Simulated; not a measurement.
**What a change does: single-point calculation on C5H5AlCl3N**

System: C5H5AlCl3N (Al(py)Cl3), multiplicity 3.
Method of run 1: UKS r2SCAN-D4/def2-TZVP.

The geometry comes from this level: PBE-D4/def2-SVP. Text and figures count atoms from 1; the logs count them from 0 in places.

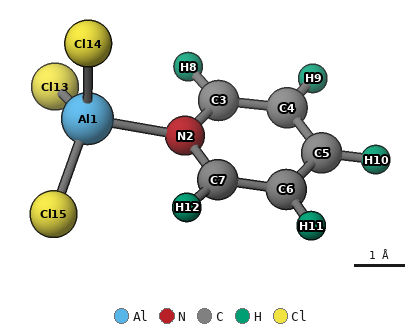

**Figure 1.** The structure as given in the input (ball-and-stick view, seen at a tilt; atoms are numbered from 1 in the order of the input). Sticks mark near contacts. Bond lengths as drawn: Al–Cl 2.13 to 2.14 Å, Al–N 2.01 Å, C–C 1.40 Å, C–H 1.10 Å and C–N 1.35 Å.

The input, run 1:
```yaml
crystal:
  periodic: [false, false, false]
  atoms:
    - {symbol: Al, position_ang: [0.012428, -0.010796, -2.548669]}
    - {symbol: N, position_ang: [0.033918, -0.050365, -0.536709]}
    - {symbol: C, position_ang: [1.050510, 0.524262, 0.146813]}
    - {symbol: C, position_ang: [1.047690, 0.595799, 1.541856]}
    - {symbol: C, position_ang: [-0.036638, 0.053070, 2.246508]}
    - {symbol: C, position_ang: [-1.080720, -0.550765, 1.530581]}
    - {symbol: C, position_ang: [-1.010236, -0.587259, 0.136141]}
    - {symbol: H, position_ang: [1.875341, 0.913518, -0.470533]}
    - {symbol: H, position_ang: [1.890973, 1.070219, 2.062473]}
    - {symbol: H, position_ang: [-0.065777, 0.096217, 3.345786]}
    - {symbol: H, position_ang: [-1.945063, -0.996316, 2.042245]}
    - {symbol: H, position_ang: [-1.783077, -1.062354, -0.487990]}
    - {symbol: Cl, position_ang: [2.099671, 0.023714, -3.018517]}
    - {symbol: Cl, position_ang: [-1.042582, 1.791519, -2.976433]}
    - {symbol: Cl, position_ang: [-1.046419, -1.810463, -3.013534]}
basis:
  gaussian: {orbitals: def2-TZVP, initial_orbitals: start.molden}
magnetization: {spin_polarized: true, initial_magnetization: 2}
hamiltonian: {xc: r2scan, dispersion: d4}
scf: {omitted_lower_state_checks: [starts]}
output: {orbitals: {seedname: orbitals}}
```

Launched with:
```bash
dft run in.yaml --threads 2 --pin off --events-out ev --progress --plain --max-ram 32768MiB --backend cuda --devices 0, --max-vram 18GiB
```

Hardware: 2 CPU threads, shared host.

Output (run 1):
```
Functional definition: r2SCAN
  parameter k0 = 0.174
  parameter k1 = 0.065
  parameter a1 = 4.9479
  exchange = r2scan_x(k0 = k0, k1 = k1, a1 = a1)
  correlation = r2scan_c
these checks for a lower state are left out or cut short: starts
2302 factors; their error is unknown
mean field evaluation 1: about -50921.3730 eV, gradient 8.5e0 eV
mean field evaluation 2: about -50921.4611 eV, gradient 2.4e-1 eV
mean field evaluation 4: about -50921.4142 eV, gradient 3.4e-1 eV
mean field evaluation 8: about -50921.4156 eV, gradient 5.9e-4 eV
mean field evaluation 16: about -50921.4156 eV, gradient 3.5e-6 eV
mean field -50921.41557627 eV, -1871.3275066528 hartree, gradient 1.9e-6 eV, S^2 2.032379; 0 other end points of the search recorded, 0 dependent functions left out
reference -50921.41559312 eV, -1871.3275072721 hartree; 54, 52 occupied and 310, 312 virtual orbitals, 2302 factors
Total energy: -50921.57629313 eV, -1871.3334128885 hartree
Checks for a lower state left out: starts
```

The input of run 2 differs as follows (lines with − go, lines with + come):
```diff
-hamiltonian: {xc: r2scan, dispersion: d4}
+hamiltonian: {xc: pbe, dispersion: d4}
```

What does this change do to the results?

The total energies belong to different models, so their difference says nothing on which is more stable or more accurate. The HOMO goes from −4.06 to −3.43 eV.

Output (run 2):
```
Functional definition: PBE
  parameter kappa = 0.804
  parameter beta = 0.06672455060314922
  exchange = pbe_x(kappa = kappa, mu = beta*pi^2/3)
  correlation = pbe_c(beta = beta)
these checks for a lower state are left out or cut short: starts
2302 factors; their error is unknown
mean field evaluation 1: about -50900.2444 eV, gradient 1.3e1 eV
mean field evaluation 2: about -50900.5123 eV, gradient 5.4e-1 eV
mean field evaluation 4: about -50900.5506 eV, gradient 6.1e-1 eV
mean field evaluation 8: about -50900.5017 eV, gradient 8.1e-2 eV
mean field evaluation 16: about -50900.5020 eV, gradient 8.2e-4 eV
mean field -50900.50203840 eV, -1870.5589483118 hartree, gradient 2.1e-6 eV, S^2 2.006750; 0 other end points of the search recorded, 0 dependent functions left out
reference -50900.50209136 eV, -1870.5589502581 hartree; 54, 52 occupied and 310, 312 virtual orbitals, 2302 factors
Total energy: -50901.10063842 eV, -1870.5809464566 hartree
Checks for a lower state left out: starts
```

The two runs side by side:

| quantity | run 1 | run 2 |
| --- | --- | --- |
| outcome | converged | converged |
| total energy (hartree) | −1871.333413 | −1870.580946 |
| HOMO (eV) | −4.06 | −3.43 |
| LUMO (eV) | −7.22 | −7.25 |
| ⟨S²⟩ | 2.032 | 2.007 |
| basis functions | 364 | 364 |
| wall time (shared host) | 18 s | 18 s |

Hardware for the timed runs behind this: one NVIDIA H100 GPU, with 2 threads of AMD EPYC 7R13. The machines and some GPUs were shared, and the program was a development build.
